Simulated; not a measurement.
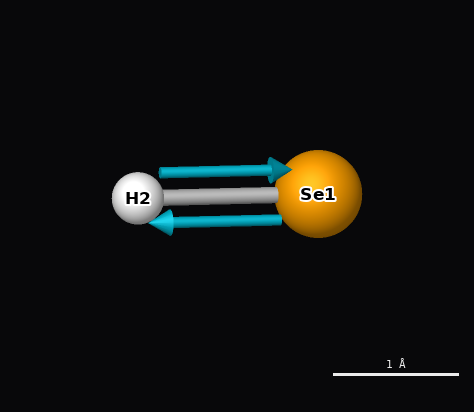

Arrows show the forces on the atoms, 2 Å of arrow for 1 eV/Å; forces under a tenth of the largest aren't drawn. State: neutral, doublet. Level of theory: ωB97M-V/def2-TZVPP.

> Which bond do the forces act along most?

Se1–H2, now 1.492 Å: the forces pull its atoms together, so a first step downhill shortens it.

List the force components in the frame of the picture (x right, y up, z towards the viewer), in eV/Å.

| atom | Fx | Fy | Fz |
| --- | --- | --- | --- |
| Se1 | −0.53 | −0.01 | 0.14 |
| H2 | 0.53 | 0.01 | −0.14 |

The wB97M-V/def2-TZVPP run behind this (2 atoms in its input) took 1.4 s on 4 threads (processor not recorded). The program was a development build.
